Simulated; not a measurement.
## ZnH$_{3}$ClO$_{2}$: molecular dynamics (part 1 of 3)

The run: molecular dynamics of ZnH$_{3}$ClO$_{2}$. Method and program: RKS BHLYP/def2-SVPD.

It belongs to a series of runs on one base structure; here: dynamics from the highest image of the converged band.

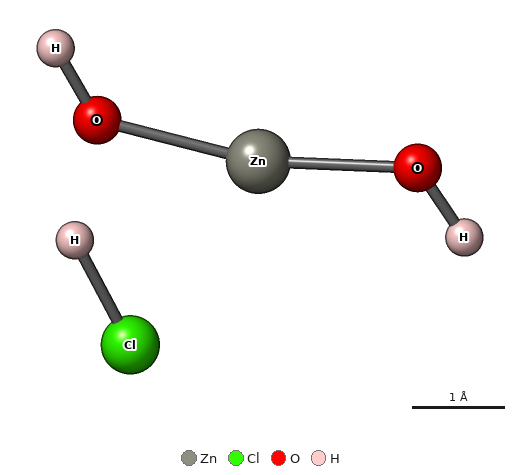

*The structure as given in the input (ball-and-stick view, seen at a tilt). Sticks mark near contacts.*

**Input file**
```yaml
crystal:
  periodic: [false, false, false]
  atoms:
    - { symbol: Zn, position_ang: [-0.762007, -0.450002, -0.446913] }
    - { symbol: Cl, position_ang: [0.140083, 0.091612, 2.143633] }
    - { symbol: O, position_ang: [0.281493, -0.465077, -1.886099] }
    - { symbol: H, position_ang: [1.209774, -0.278144, -1.794466] }
    - { symbol: O, position_ang: [-2.136394, -0.530473, 0.744065] }
    - { symbol: H, position_ang: [-3.051843, -0.731956, 0.592436] }
    - { symbol: H, position_ang: [-1.165405, -0.192459, 1.868944] }
basis:
  gaussian: { orbitals: def2-SVPD }
hamiltonian:
  xc: { name: BHLYP }
md:
  timestep: 0.5
  n_steps: 200
  ensemble: nve
  temperature: 100.0
  initial_velocities: maxwell_boltzmann
  seed: 2413
```

Machine: 4 threads of Arm Neoverse V2, 24 GiB of memory available, shared host.

Launch command:
```bash
dft run input.yaml --threads 4 --pin off --max-ram 5120MiB --backend cpu --events-out ev --progress --plain --runs-dir out
```

**Log**
```
Engine: dft, aarch64-unknown-linux-gnu
Functional definition: BHLYP
  parameter a = 0.5
  exchange = (1 - a)*b88_x + a*exact_x
  correlation = lyp_c
1297 factors; integrals over basis functions are off by at most 4.4e-4 eV
mean field evaluation 1: about -65061.8141 eV, gradient 7.1e1 eV
mean field evaluation 2: about -65050.8994 eV, gradient 1.0e2 eV
mean field evaluation 4: about -65070.3675 eV, gradient 4.3e0 eV
mean field evaluation 8: about -65070.5296 eV, gradient 2.4e-1 eV
mean field evaluation 16: about -65070.5297 eV, gradient 6.7e-5 eV
mean field -65070.52968480 eV, -2391.2978595274 hartree, gradient 6.7e-5 eV, S^2 0.000000; 0 other end points of the search recorded, 0 dependent functions left out
the calculation of the forces begins
reference -65070.52986781 eV, -2391.2978662526 hartree; 33, 33 occupied and 98, 98 virtual orbitals, 1297 factors
md step     0: t =     0.00 fs  T =   100.0 K  F+E_penalty+E_count = -65070.52968480 eV  E_kin = 0.064630 eV  conserved = -65070.46505481 eV  (28 SCF iters)
these checks for a lower state are left out or cut short: starts, cluster_reference, orbital_swaps, neighbouring_geometries, increment
1297 factors; integrals over basis functions are off by at most 4.5e-4 eV
mean field -65070.52800842 eV, -2391.2977979215 hartree, gradient 1.9e-5 eV, S^2 0.000000; 0 other end points of the search recorded, 0 dependent functions left out
the calculation of the forces begins
reference -65070.52819140 eV, -2391.2978046458 hartree; 33, 33 occupied and 98, 98 virtual orbitals, 1297 factors
md step     1: t =     0.50 fs  T =    97.5 K  F+E_penalty+E_count = -65070.52800842 eV  E_kin = 0.063001 eV  conserved = -65070.46500748 eV  (35 SCF iters)
[... from here on the SCF iterations and repeated set-up lines of each step are left out, up to the last step ...]
md step     2: t =     1.00 fs  T =    90.7 K  F+E_penalty+E_count = -65070.52350979 eV  E_kin = 0.058635 eV  conserved = -65070.46487468 eV  (35 SCF iters)
md step     3: t =     1.50 fs  T =    82.8 K  F+E_penalty+E_count = -65070.51825127 eV  E_kin = 0.053520 eV  conserved = -65070.46473139 eV  (35 SCF iters)
md step     4: t =     2.00 fs  T =    77.0 K  F+E_penalty+E_count = -65070.51444080 eV  E_kin = 0.049778 eV  conserved = -65070.46466306 eV  (36 SCF iters)
md step     5: t =     2.50 fs  T =    74.9 K  F+E_penalty+E_count = -65070.51313407 eV  E_kin = 0.048427 eV  conserved = -65070.46470738 eV  (36 SCF iters)
md step     6: t =     3.00 fs  T =    75.6 K  F+E_penalty+E_count = -65070.51366432 eV  E_kin = 0.048837 eV  conserved = -65070.46482774 eV  (35 SCF iters)
md step     7: t =     3.50 fs  T =    76.2 K  F+E_penalty+E_count = -65070.51419049 eV  E_kin = 0.049248 eV  conserved = -65070.46494215 eV  (35 SCF iters)
md step     8: t =     4.00 fs  T =    74.2 K  F+E_penalty+E_count = -65070.51294168 eV  E_kin = 0.047962 eV  conserved = -65070.46498002 eV  (35 SCF iters)
md step     9: t =     4.50 fs  T =    68.7 K  F+E_penalty+E_count = -65070.50930802 eV  E_kin = 0.044386 eV  conserved = -65070.46492176 eV  (35 SCF iters)
md step    10: t =     5.00 fs  T =    60.9 K  F+E_penalty+E_count = -65070.50416372 eV  E_kin = 0.039362 eV  conserved = -65070.46480134 eV  (36 SCF iters)
md step    11: t =     5.50 fs  T =    53.7 K  F+E_penalty+E_count = -65070.49935665 eV  E_kin = 0.034674 eV  conserved = -65070.46468245 eV  (36 SCF iters)
md step    12: t =     6.00 fs  T =    49.7 K  F+E_penalty+E_count = -65070.49672114 eV  E_kin = 0.032095 eV  conserved = -65070.46462623 eV  (36 SCF iters)
md step    13: t =     6.50 fs  T =    50.2 K  F+E_penalty+E_count = -65070.49712289 eV  E_kin = 0.032460 eV  conserved = -65070.46466323 eV  (26 SCF iters)
md step    14: t =     7.00 fs  T =    54.5 K  F+E_penalty+E_count = -65070.49998324 eV  E_kin = 0.035204 eV  conserved = -65070.46477877 eV  (36 SCF iters)
md step    15: t =     7.50 fs  T =    59.7 K  F+E_penalty+E_count = -65070.50351376 eV  E_kin = 0.038596 eV  conserved = -65070.46491774 eV  (36 SCF iters)
md step    16: t =     8.00 fs  T =    62.8 K  F+E_penalty+E_count = -65070.50557973 eV  E_kin = 0.040571 eV  conserved = -65070.46500908 eV  (29 SCF iters)
md step    17: t =     8.50 fs  T =    61.6 K  F+E_penalty+E_count = -65070.50480173 eV  E_kin = 0.039800 eV  conserved = -65070.46500207 eV  (36 SCF iters)
md step    18: t =     9.00 fs  T =    56.4 K  F+E_penalty+E_count = -65070.50132583 eV  E_kin = 0.036427 eV  conserved = -65070.46489869 eV  (36 SCF iters)
md step    19: t =     9.50 fs  T =    49.5 K  F+E_penalty+E_count = -65070.49677150 eV  E_kin = 0.032011 eV  conserved = -65070.46476052 eV  (36 SCF iters)
md step    20: t =    10.00 fs  T =    44.3 K  F+E_penalty+E_count = -65070.49327524 eV  E_kin = 0.028600 eV  conserved = -65070.46467498 eV  (36 SCF iters)
md step    21: t =    10.50 fs  T =    42.5 K  F+E_penalty+E_count = -65070.49215974 eV  E_kin = 0.027464 eV  conserved = -65070.46469579 eV  (36 SCF iters)
md step    22: t =    11.00 fs  T =    43.8 K  F+E_penalty+E_count = -65070.49312220 eV  E_kin = 0.028319 eV  conserved = -65070.46480345 eV  (36 SCF iters)
md step    23: t =    11.50 fs  T =    45.8 K  F+E_penalty+E_count = -65070.49452272 eV  E_kin = 0.029601 eV  conserved = -65070.46492193 eV  (36 SCF iters)
md step    24: t =    12.00 fs  T =    45.7 K  F+E_penalty+E_count = -65070.49453500 eV  E_kin = 0.029561 eV  conserved = -65070.46497363 eV  (36 SCF iters)
md step    25: t =    12.50 fs  T =    42.4 K  F+E_penalty+E_count = -65070.49233716 eV  E_kin = 0.027410 eV  conserved = -65070.46492750 eV  (36 SCF iters)
md step    26: t =    13.00 fs  T =    36.8 K  F+E_penalty+E_count = -65070.48861329 eV  E_kin = 0.023804 eV  conserved = -65070.46480908 eV  (26 SCF iters)
md step    27: t =    13.50 fs  T =    31.7 K  F+E_penalty+E_count = -65070.48517893 eV  E_kin = 0.020499 eV  conserved = -65070.46467980 eV  (26 SCF iters)
md step    28: t =    14.00 fs  T =    30.1 K  F+E_penalty+E_count = -65070.48402834 eV  E_kin = 0.019423 eV  conserved = -65070.46460558 eV  (26 SCF iters)
md step    29: t =    14.50 fs  T =    33.5 K  F+E_penalty+E_count = -65070.48630657 eV  E_kin = 0.021681 eV  conserved = -65070.46462590 eV  (26 SCF iters)
md step    30: t =    15.00 fs  T =    41.7 K  F+E_penalty+E_count = -65070.49169089 eV  E_kin = 0.026955 eV  conserved = -65070.46473579 eV  (26 SCF iters)
md step    31: t =    15.50 fs  T =    52.0 K  F+E_penalty+E_count = -65070.49847437 eV  E_kin = 0.033589 eV  conserved = -65070.46488515 eV  (36 SCF iters)
md step    32: t =    16.00 fs  T =    60.9 K  F+E_penalty+E_count = -65070.50434883 eV  E_kin = 0.039348 eV  conserved = -65070.46500057 eV  (36 SCF iters)
md step    33: t =    16.50 fs  T =    65.8 K  F+E_penalty+E_count = -65070.50754363 eV  E_kin = 0.042522 eV  conserved = -65070.46502160 eV  (35 SCF iters)
md step    34: t =    17.00 fs  T =    66.2 K  F+E_penalty+E_count = -65070.50774847 eV  E_kin = 0.042811 eV  conserved = -65070.46493717 eV  (29 SCF iters)
md step    35: t =    17.50 fs  T =    64.2 K  F+E_penalty+E_count = -65070.50626586 eV  E_kin = 0.041467 eV  conserved = -65070.46479918 eV  (36 SCF iters)
md step    36: t =    18.00 fs  T =    62.7 K  F+E_penalty+E_count = -65070.50520401 eV  E_kin = 0.040508 eV  conserved = -65070.46469576 eV  (36 SCF iters)
md step    37: t =    18.50 fs  T =    64.1 K  F+E_penalty+E_count = -65070.50613536 eV  E_kin = 0.041442 eV  conserved = -65070.46469311 eV  (36 SCF iters)
md step    38: t =    19.00 fs  T =    68.6 K  F+E_penalty+E_count = -65070.50909611 eV  E_kin = 0.044307 eV  conserved = -65070.46478874 eV  (36 SCF iters)
md step    39: t =    19.50 fs  T =    73.8 K  F+E_penalty+E_count = -65070.51261891 eV  E_kin = 0.047703 eV  conserved = -65070.46491635 eV  (36 SCF iters)
md step    40: t =    20.00 fs  T =    77.0 K  F+E_penalty+E_count = -65070.51473132 eV  E_kin = 0.049736 eV  conserved = -65070.46499564 eV  (36 SCF iters)
md step    41: t =    20.50 fs  T =    76.1 K  F+E_penalty+E_count = -65070.51418594 eV  E_kin = 0.049203 eV  conserved = -65070.46498251 eV  (35 SCF iters)
md step    42: t =    21.00 fs  T =    71.6 K  F+E_penalty+E_count = -65070.51115789 eV  E_kin = 0.046271 eV  conserved = -65070.46488683 eV  (36 SCF iters)
md step    43: t =    21.50 fs  T =    65.5 K  F+E_penalty+E_count = -65070.50711168 eV  E_kin = 0.042353 eV  conserved = -65070.46475902 eV  (36 SCF iters)
md step    44: t =    22.00 fs  T =    60.9 K  F+E_penalty+E_count = -65070.50402439 eV  E_kin = 0.039362 eV  conserved = -65070.46466231 eV  (36 SCF iters)
md step    45: t =    22.50 fs  T =    60.0 K  F+E_penalty+E_count = -65070.50339630 eV  E_kin = 0.038752 eV  conserved = -65070.46464415 eV  (36 SCF iters)
md step    46: t =    23.00 fs  T =    63.1 K  F+E_penalty+E_count = -65070.50550758 eV  E_kin = 0.040793 eV  conserved = -65070.46471471 eV  (36 SCF iters)
md step    47: t =    23.50 fs  T =    68.7 K  F+E_penalty+E_count = -65070.50926391 eV  E_kin = 0.044424 eV  conserved = -65070.46483997 eV  (36 SCF iters)
md step    48: t =    24.00 fs  T =    73.9 K  F+E_penalty+E_count = -65070.51273298 eV  E_kin = 0.047778 eV  conserved = -65070.46495509 eV  (36 SCF iters)
md step    49: t =    24.50 fs  T =    76.1 K  F+E_penalty+E_count = -65070.51415457 eV  E_kin = 0.049159 eV  conserved = -65070.46499574 eV  (36 SCF iters)
md step    50: t =    25.00 fs  T =    74.3 K  F+E_penalty+E_count = -65070.51292775 eV  E_kin = 0.047992 eV  conserved = -65070.46493546 eV  (35 SCF iters)
md step    51: t =    25.50 fs  T =    69.9 K  F+E_penalty+E_count = -65070.51000047 eV  E_kin = 0.045192 eV  conserved = -65070.46480808 eV  (29 SCF iters)
md step    52: t =    26.00 fs  T =    66.0 K  F+E_penalty+E_count = -65070.50733419 eV  E_kin = 0.042640 eV  conserved = -65070.46469411 eV  (36 SCF iters)
md step    53: t =    26.50 fs  T =    65.0 K  F+E_penalty+E_count = -65070.50667193 eV  E_kin = 0.042002 eV  conserved = -65070.46467000 eV  (36 SCF iters)
md step    54: t =    27.00 fs  T =    67.5 K  F+E_penalty+E_count = -65070.50838171 eV  E_kin = 0.043628 eV  conserved = -65070.46475386 eV  (36 SCF iters)
md step    55: t =    27.50 fs  T =    71.6 K  F+E_penalty+E_count = -65070.51118035 eV  E_kin = 0.046287 eV  conserved = -65070.46489345 eV  (35 SCF iters)
md step    56: t =    28.00 fs  T =    74.1 K  F+E_penalty+E_count = -65070.51291921 eV  E_kin = 0.047914 eV  conserved = -65070.46500551 eV  (35 SCF iters)
md step    57: t =    28.50 fs  T =    72.5 K  F+E_penalty+E_count = -65070.51185444 eV  E_kin = 0.046825 eV  conserved = -65070.46502986 eV  (35 SCF iters)
md step    58: t =    29.00 fs  T =    66.0 K  F+E_penalty+E_count = -65070.50758682 eV  E_kin = 0.042628 eV  conserved = -65070.46495834 eV  (35 SCF iters)
md step    59: t =    29.50 fs  T =    56.3 K  F+E_penalty+E_count = -65070.50120895 eV  E_kin = 0.036379 eV  conserved = -65070.46483009 eV  (36 SCF iters)
md step    60: t =    30.00 fs  T =    46.4 K  F+E_penalty+E_count = -65070.49470837 eV  E_kin = 0.030001 eV  conserved = -65070.46470733 eV  (36 SCF iters)
md step    61: t =    30.50 fs  T =    39.2 K  F+E_penalty+E_count = -65070.48999553 eV  E_kin = 0.025349 eV  conserved = -65070.46464673 eV  (36 SCF iters)
md step    62: t =    31.00 fs  T =    36.1 K  F+E_penalty+E_count = -65070.48801577 eV  E_kin = 0.023341 eV  conserved = -65070.46467454 eV  (26 SCF iters)
md step    63: t =    31.50 fs  T =    36.5 K  F+E_penalty+E_count = -65070.48834257 eV  E_kin = 0.023569 eV  conserved = -65070.46477327 eV  (26 SCF iters)
md step    64: t =    32.00 fs  T =    38.0 K  F+E_penalty+E_count = -65070.48945818 eV  E_kin = 0.024571 eV  conserved = -65070.46488730 eV  (36 SCF iters)
md step    65: t =    32.50 fs  T =    38.2 K  F+E_penalty+E_count = -65070.48962310 eV  E_kin = 0.024674 eV  conserved = -65070.46494911 eV  (36 SCF iters)
md step    66: t =    33.00 fs  T =    35.6 K  F+E_penalty+E_count = -65070.48791617 eV  E_kin = 0.022999 eV  conserved = -65070.46491736 eV  (36 SCF iters)
md step    67: t =    33.50 fs  T =    31.0 K  F+E_penalty+E_count = -65070.48485466 eV  E_kin = 0.020048 eV  conserved = -65070.46480704 eV  (36 SCF iters)
md step    68: t =    34.00 fs  T =    27.0 K  F+E_penalty+E_count = -65070.48214450 eV  E_kin = 0.017457 eV  conserved = -65070.46468799 eV  (26 SCF iters)
md step    69: t =    34.50 fs  T =    26.2 K  F+E_penalty+E_count = -65070.48160638 eV  E_kin = 0.016964 eV  conserved = -65070.46464217 eV  (29 SCF iters)
md step    70: t =    35.00 fs  T =    29.8 K  F+E_penalty+E_count = -65070.48393388 eV  E_kin = 0.019229 eV  conserved = -65070.46470523 eV  (26 SCF iters)
md step    71: t =    35.50 fs  T =    36.1 K  F+E_penalty+E_count = -65070.48815388 eV  E_kin = 0.023313 eV  conserved = -65070.46484050 eV  (36 SCF iters)
md step    72: t =    36.00 fs  T =    42.1 K  F+E_penalty+E_count = -65070.49217563 eV  E_kin = 0.027208 eV  conserved = -65070.46496759 eV  (36 SCF iters)
md step    73: t =    36.50 fs  T =    44.9 K  F+E_penalty+E_count = -65070.49401198 eV  E_kin = 0.028995 eV  conserved = -65070.46501747 eV  (36 SCF iters)
md step    74: t =    37.00 fs  T =    43.1 K  F+E_penalty+E_count = -65070.49285181 eV  E_kin = 0.027882 eV  conserved = -65070.46496931 eV  (36 SCF iters)
md step    75: t =    37.50 fs  T =    38.0 K  F+E_penalty+E_count = -65070.48940563 eV  E_kin = 0.024553 eV  conserved = -65070.46485257 eV  (36 SCF iters)
md step    76: t =    38.00 fs  T =    32.1 K  F+E_penalty+E_count = -65070.48546492 eV  E_kin = 0.020739 eV  conserved = -65070.46472595 eV  (36 SCF iters)
md step    77: t =    38.50 fs  T =    28.4 K  F+E_penalty+E_count = -65070.48298902 eV  E_kin = 0.018340 eV  conserved = -65070.46464945 eV  (27 SCF iters)
md step    78: t =    39.00 fs  T =    28.6 K  F+E_penalty+E_count = -65070.48316359 eV  E_kin = 0.018505 eV  conserved = -65070.46465866 eV  (26 SCF iters)
md step    79: t =    39.50 fs  T =    32.6 K  F+E_penalty+E_count = -65070.48584554 eV  E_kin = 0.021098 eV  conserved = -65070.46474777 eV  (26 SCF iters)
md step    80: t =    40.00 fs  T =    38.4 K  F+E_penalty+E_count = -65070.48966057 eV  E_kin = 0.024791 eV  conserved = -65070.46486917 eV  (36 SCF iters)
md step    81: t =    40.50 fs  T =    43.0 K  F+E_penalty+E_count = -65070.49274975 eV  E_kin = 0.027796 eV  conserved = -65070.46495424 eV  (36 SCF iters)
md step    82: t =    41.00 fs  T =    44.7 K  F+E_penalty+E_count = -65070.49383077 eV  E_kin = 0.028881 eV  conserved = -65070.46494971 eV  (36 SCF iters)
md step    83: t =    41.50 fs  T =    43.6 K  F+E_penalty+E_count = -65070.49300428 eV  E_kin = 0.028151 eV  conserved = -65070.46485304 eV  (36 SCF iters)
md step    84: t =    42.00 fs  T =    41.9 K  F+E_penalty+E_count = -65070.49177279 eV  E_kin = 0.027051 eV  conserved = -65070.46472196 eV  (36 SCF iters)
md step    85: t =    42.50 fs  T =    42.6 K  F+E_penalty+E_count = -65070.49214636 eV  E_kin = 0.027504 eV  conserved = -65070.46464260 eV  (36 SCF iters)
md step    86: t =    43.00 fs  T =    47.4 K  F+E_penalty+E_count = -65070.49533363 eV  E_kin = 0.030663 eV  conserved = -65070.46467078 eV  (36 SCF iters)
md step    87: t =    43.50 fs  T =    55.9 K  F+E_penalty+E_count = -65070.50089803 eV  E_kin = 0.036106 eV  conserved = -65070.46479186 eV  (28 SCF iters)
md step    88: t =    44.00 fs  T =    65.0 K  F+E_penalty+E_count = -65070.50697354 eV  E_kin = 0.042040 eV  conserved = -65070.46493355 eV  (36 SCF iters)
md step    89: t =    44.50 fs  T =    71.7 K  F+E_penalty+E_count = -65070.51135531 eV  E_kin = 0.046337 eV  conserved = -65070.46501841 eV  (35 SCF iters)
md step    90: t =    45.00 fs  T =    73.8 K  F+E_penalty+E_count = -65070.51269771 eV  E_kin = 0.047690 eV  conserved = -65070.46500807 eV  (35 SCF iters)
```

Run time: the BHLYP/def2-SVPD dynamics run behind this (7 atoms in its input) took 6.6 min on 4 threads of Arm Neoverse V2. The machine was shared, and the program was a development build.
